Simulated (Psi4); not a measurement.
# F2 (fluorine): CCSD/cc-pVTZ

What is the vertical singlet–triplet gap of F2 (fluorine) at CCSD/cc-pVTZ? 

The calculation is run with Psi4 1.11.

4 further runs of the same task are left out: 4 that didn't finish.

### 1 The system as given

F2: 2 atoms, total charge 0, spin state singlet. SMILES: `FF`. Geometry: relaxed at PBE0-D4/def2-TZVP.

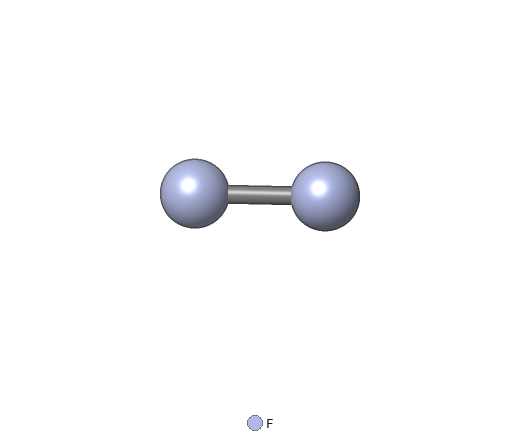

Viewed from a chosen angle; fluorine light blue.

### 2 A single-point energy at CCSD/cc-pVTZ

Input file f2_ase.py:

```python
import numpy as np
from ase.calculators.psi4 import Psi4
from ase import Atoms

mol = Atoms(['F', 'F'], positions=[
    [-0.583900, 0.212400, -0.295000],
    [0.583900, -0.212400, 0.295000],
])
calc = Psi4(atoms=mol, method='ccsd', basis='cc-pVTZ', memory='1600MB', num_threads=1, charge=0, multiplicity=1, label='psi4-calc')
calc.psi4.set_options({'puream': True, 'e_convergence': 1e-09, 'd_convergence': 1e-08, 'scf_type': 'pk', 'num_frozen_docc': 2})
mol.calc = calc

print(f'energy: {mol.get_potential_energy():.6f} eV')
```

The run is started by

```
python f2_ase.py
```

psi4-calc.dat:

```text
[...]
  Running in c1 symmetry.
[...]
  Nuclear repulsion =   31.159450748216873
[...]
  Multiplicity = 1
[...]
  Nalpha       = 9
  Nbeta        = 9
[...]
    Number of basis functions: 60
[...]
   @RHF iter   1:  -198.73105997635491   -5.48197e-01   4.87315e-03 ADIIS/DIIS
[...]
   @RHF iter   8:  -198.75601330137548   -7.87281e-12   8.57955e-09 DIIS
[...]
    Orbital Energies [Eh]
    ---------------------
    Doubly Occupied:
       1A    -26.425196     2A    -26.424940     3A     -1.783228
       4A     -1.487078     5A     -0.816978     6A     -0.816978
       7A     -0.763551     8A     -0.657171     9A     -0.657171
[...]
  @RHF Final Energy:  -198.75601330137548
   => Energetics <=
    Nuclear Repulsion Energy =             31.1594507482168730
    One-Electron Energy =                -340.1663473915564282
    Two-Electron Energy =                 110.2508833419640553
    Total Energy =                       -198.7560133013754751
[...]
 Multipole Moments:
 ------------------------------------------------------------------------------------
     Multipole            Electronic (a.u.)      Nuclear  (a.u.)        Total (a.u.)
 ------------------------------------------------------------------------------------
 L = 1.  Multiply by 2.5417464519 to convert [e a0] to [Debye]
 Dipole X            :         -0.0000000            0.0000000           -0.0000000
 Dipole Y            :          0.0000000            0.0000000            0.0000000
 Dipole Z            :         -0.0000000            0.0000000           -0.0000000
 Magnitude           :                                                    0.0000000
[...]
      * MP2 total energy                      = -199.274300101543560
[...]
      * CCSD total energy                     = -199.278057293101085
```

Standard output:

```text
energy: -5422.632143 eV
```

It took 8.7 s on 1 thread of Intel Xeon Platinum 8259CL at 2.50GHz (Skylake/Cascade Lake), shared host; peak memory 0.35 GiB.

### 3 The triplet at the same level

Input file f2.xyz:

```xyz
2
F2
F     -0.583900     0.212400    -0.295000
F      0.583900    -0.212400     0.295000
```

Input file job.py:

```python
import psi4

psi4.set_memory('1600 MB')
psi4.set_num_threads(1)
psi4.set_output_file('run.log', False)

with open('f2.xyz') as f:
    atoms = ''.join(f.readlines()[2:])
geom = psi4.geometry('0 3\n' + atoms + 'symmetry c1\nno_reorient\nno_com')

options = {'basis': 'cc-pVTZ', 'reference': 'uhf', 'puream': True, 'e_convergence': 1e-09, 'd_convergence': 1e-08, 'scf_type': 'pk', 'num_frozen_docc': 2, 'maxiter': 100}
psi4.set_options(options)

e_tot, wfn = psi4.energy('ccsd', return_wfn=True)
print('E =', round(e_tot, 9))
for k, v in sorted(psi4.core.scalar_variables().items()):
    print(f'{k:45s} {v:18.10f}')
```

The run is started by

```
python job.py
```

run.log:

```text
[...]
  Running in c1 symmetry.
[...]
  Nuclear repulsion =   31.159450748216873
[...]
  Multiplicity = 3
[...]
  Nalpha       = 10
  Nbeta        = 8
[...]
    Number of basis functions: 60
[...]
   @UHF iter   1:  -198.60079473742121   -4.17932e-01   4.48875e-03 ADIIS/DIIS
[...]
   @UHF iter  10:  -198.63594349029938   -2.16005e-12   3.12691e-09 DIIS
[...]
   @S^2 Observed:                2.037169750E+00
[...]
    Orbital Energies [Eh]
    ---------------------
    Alpha Occupied:
       1A    -26.426584     2A    -26.426455     3A     -1.868760
       4A     -1.594463     5A     -0.976616     6A     -0.894890
       7A     -0.833491     8A     -0.750632     9A     -0.682940
      10A     -0.556744
    Alpha Virtual:
      11A      0.783913    12A      0.837648    13A      0.865730
      14A      0.952845    15A      0.968035    16A      0.992900
      17A      1.140166    18A      1.715613    19A      1.865632
      20A      1.893551    21A      2.052544    22A      2.053020
      23A      2.305537    24A      2.305826    25A      2.404284
[...]
  @UHF Final Energy:  -198.63594349029938
   => Energetics <=
    Nuclear Repulsion Energy =             31.1594507482168730
    One-Electron Energy =                -340.2312378113064710
    Two-Electron Energy =                 110.4358435727902048
    Total Energy =                       -198.6359434902993826
  UHF NO Occupations:
  HONO-2 :    8  A 1.9879790
  HONO-1 :    9  A 1.0000000
[...]
 Multipole Moments:
 ------------------------------------------------------------------------------------
     Multipole            Electronic (a.u.)      Nuclear  (a.u.)        Total (a.u.)
 ------------------------------------------------------------------------------------
 L = 1.  Multiply by 2.5417464519 to convert [e a0] to [Debye]
 Dipole X            :          0.0000000            0.0000000            0.0000000
 Dipole Y            :         -0.0000000            0.0000000           -0.0000000
 Dipole Z            :          0.0000000            0.0000000            0.0000000
 Magnitude           :                                                    0.0000000
[...]
      * MP2 total energy                      = -199.126279691303040
[...]
      * CCSD total energy                     = -199.134386115105201
```

Standard output:

```text
E = -199.134386115
CC D1 DIAGNOSTIC                                    0.0000000000
CC D2 DIAGNOSTIC                                    0.0000000000
CC NEW D1 DIAGNOSTIC                                0.0000000000
CC T1 DIAGNOSTIC                                    0.0203413474
CCSD CORRELATION ENERGY                            -0.4984426248
CCSD DOUBLES ENERGY                                -0.4984426248
CCSD ITERATIONS                                    15.0000000000
CCSD OPPOSITE-SPIN CORRELATION ENERGY              -0.3593431340
CCSD SAME-SPIN CORRELATION ENERGY                  -0.1390994908
CCSD SINGLES ENERGY                                 0.0000000000
CCSD TOTAL ENERGY                                -199.1343861151
CURRENT CORRELATION ENERGY                         -0.4984426248
CURRENT ENERGY                                   -199.1343861151
CURRENT REFERENCE ENERGY                         -198.6359434903
DD SOLVATION ENERGY                                 0.0000000000
HF KINETIC ENERGY                                 199.2914231239
HF POTENTIAL ENERGY                              -397.9273666142
HF TOTAL ENERGY                                  -198.6359434903
HF VIRIAL RATIO                                     1.9967109491
MP2 CORRELATION ENERGY                             -0.4903362010
MP2 DOUBLES ENERGY                                 -0.4903362010
MP2 OPPOSITE-SPIN CORRELATION ENERGY               -0.3444868105
MP2 SAME-SPIN CORRELATION ENERGY                   -0.1458493905
MP2 SINGLES ENERGY                                 -0.0000000000
MP2 TOTAL ENERGY                                 -199.1262796913
NUCLEAR REPULSION ENERGY                           31.1594507482
ONE-ELECTRON ENERGY                              -340.2312378113
PCM POLARIZATION ENERGY                             0.0000000000
PE ENERGY                                           0.0000000000
SCF ITERATION ENERGY                             -198.6359434903
SCF ITERATIONS                                     10.0000000000
SCF TOTAL ENERGY                                 -198.6359434903
TWO-ELECTRON ENERGY                               110.4358435728
```

It took 14 s on 1 thread of Intel Xeon Platinum 8259CL at 2.50GHz (Skylake/Cascade Lake), shared host; peak memory 0.32 GiB.

### 4 What came out

At CCSD/cc-pVTZ, 2 core orbitals frozen:

| quantity | value |
| --- | --- |
| singlet: total energy | -199.27806 Eh |
| singlet: HOMO energy (Hartree–Fock orbitals) | -17.88 eV |
| singlet: LUMO energy (Hartree–Fock orbitals) | 3.37 eV |
| singlet: HOMO–LUMO gap (Hartree–Fock orbitals) | 21.25 eV |
| singlet: correlation energy (2 core orbitals frozen) | -522.0 mEh |
| singlet: T1 diagnostic | 0.010 |
| triplet: total energy | -199.13439 Eh |
| triplet: HOMO energy (Hartree–Fock orbitals) (highest over α and β) | -14.87 eV |
| triplet: LUMO energy (Hartree–Fock orbitals) (lowest over α and β) | -0.47 eV |
| triplet: correlation energy (2 core orbitals frozen) | -498.4 mEh |
| triplet: ⟨S²⟩ of the reference determinant | 2.037 |
| triplet: T1 diagnostic | 0.020 |
| vertical energy of the triplet above the singlet | 3.909 eV |

**Reading.** At this shape the triplet lies 3.91 eV (377 kJ/mol) above the singlet.
